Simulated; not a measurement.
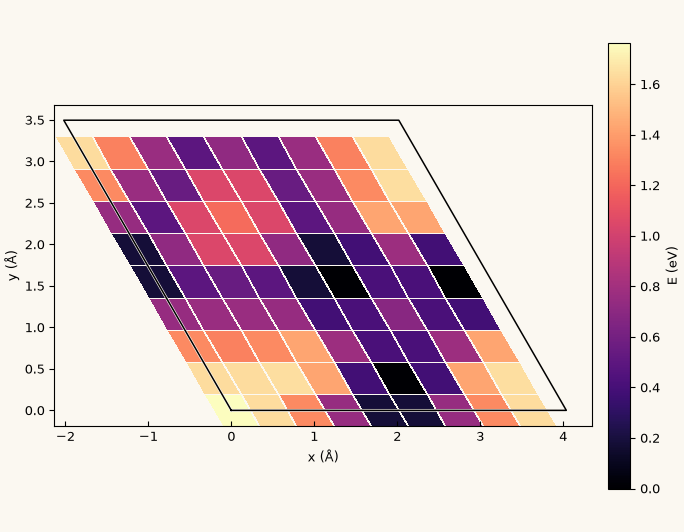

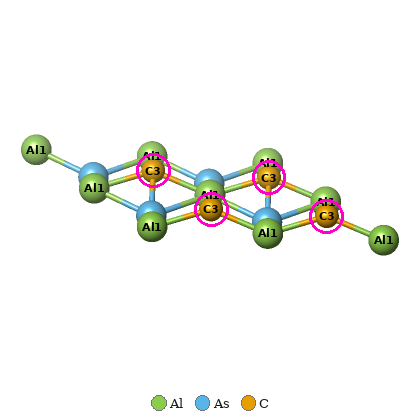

Energy landscape of C on a two-dimensional sheet of AlAs of the honeycomb type (2 atoms of substrate and one adsorbate in a 1 × 1 cell). C is moved over the surface cell; relaxed at each place: the height of the adsorbate's atoms; substrate rigid; the origin of the map has the adsorbate above Al1. Places are given modulo a cell vector. The map is drawn in real space over the plane of the surface. The grid has 9 × 9 points; 19 points were computed and 62 follow by symmetry. Energies: eV, counted from the lowest grid point. Energies and slopes of some neighbouring points disagree (a jump in structure or state, or too coarse a mesh). The magnetic moment jumps between some neighbouring points. With one adsorbate in each 1 × 1 cell, its nearest image is 4.0 Å away, so neighbouring adsorbates interact. Level of theory: DFT PBE+D3(BJ), scalar-relativistic, plane waves, PAW. Settings: cutoff 420 eV, k-mesh 9×9×1, gaussian smearing 0.05 eV, spin-polarised.

The picture shows one coloured cell a grid point, the outline of one cell of the plane. The second picture is the structure at the lowest point; rings mark the moved atoms.

Question: Describe this landscape.

Answer: The lowest grid point is at (5/9, 1/9) of the cell vectors [nearest 1 As at 1.90 Å]. The same energy is found at (5/9, 4/9) of the cell vectors [nearest 1 As at 1.90 Å]; (8/9, 4/9) of the cell vectors [nearest 1 As at 1.90 Å]. The highest grid point, the top site over a surface Al atom, (0/9, 0/9) of the cell vectors, lies 1.76 eV above the lowest. At the lowest point the adsorbate has 1 As at 1.90 Å as nearest neighbours, at the highest 1 Al at 1.97 Å. Its relaxed height above the top atom is 0.63 Å at the lowest and 1.97 Å at the highest point.

The values on the grid:

```tsv
second ↓, first →	0/9	1/9	2/9	3/9	4/9	5/9	6/9	7/9	8/9
8/9	1.64	1.30	0.76	0.49	0.72	0.49	0.76	1.30	1.64
7/9	1.33	0.76	0.55	1.04	1.04	0.55	0.76	1.33	1.64
6/9	0.75	0.49	1.04	1.21	1.04	0.49	0.75	1.43	1.43
5/9	0.18	0.72	1.04	1.04	0.72	0.18	0.38	0.78	0.38
4/9	0.18	0.49	0.55	0.49	0.18	0.00	0.42	0.42	0.00
3/9	0.75	0.76	0.76	0.75	0.38	0.42	0.69	0.42	0.38
2/9	1.33	1.30	1.33	1.43	0.78	0.42	0.42	0.78	1.43
1/9	1.64	1.64	1.64	1.43	0.38	0.00	0.38	1.43	1.64
0/9	1.76	1.64	1.33	0.75	0.18	0.18	0.75	1.33	1.64
```

Each point was launched as `dft run input.yaml --threads 1 --pin off --max-ram 3072MiB --backend cpu --events-out ev --progress --plain --runs-dir out`. The whole map (19 points run) took 17 min on 1 thread of AMD EPYC 9R45 96-Core Processor (Zen 5), with other jobs on the host.

PAW datasets: the set soft_1.
